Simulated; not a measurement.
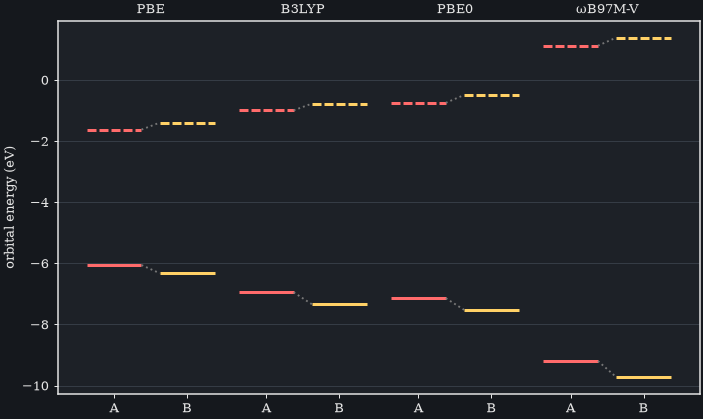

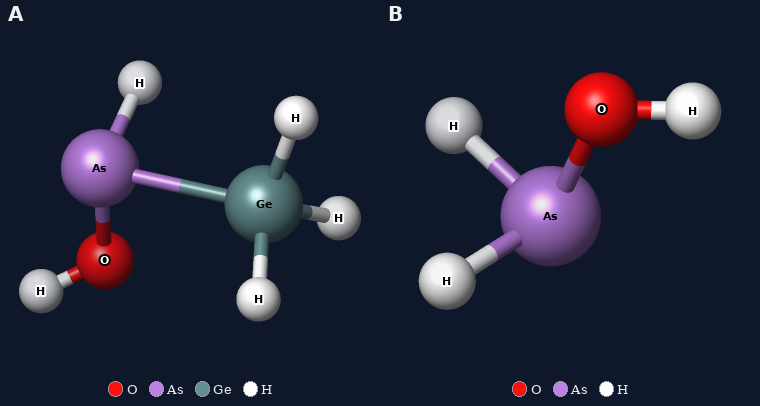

One change: A, GeAsH₅O (SMILES O[AsH][GeH3]), becomes B, AsH₃O (SMILES O[AsH2]). GeH₃ on As is replaced by H. HOMO (solid) and LUMO (dashed) computed in def2-TZVPP at PBE0-D4/def2-TZVP geometries, both minima by their frequencies, gas phase. Empty levels above zero depend strongly on the basis.

**What does the change do to HOMO and LUMO?**

PBE: the HOMO falls by 0.27 eV, the LUMO rises by 0.23 eV, and the separation goes from 4.43 to 4.93 eV. B3LYP: the HOMO falls by 0.39 eV, the LUMO rises by 0.22 eV, and the separation goes from 5.95 to 6.57 eV. PBE0: the HOMO falls by 0.38 eV, the LUMO rises by 0.26 eV, and the separation goes from 6.39 to 7.03 eV. ωB97M-V: the HOMO falls by 0.52 eV, the LUMO rises by 0.27 eV, and the separation goes from 10.32 to 11.11 eV.

**Do the functionals agree on the effect?**

They agree on the direction for both levels; the HOMO shift lies between −0.52 and −0.27 eV and the LUMO shift between 0.22 and 0.27 eV, while the separations themselves differ by up to 6.2 eV between functionals.
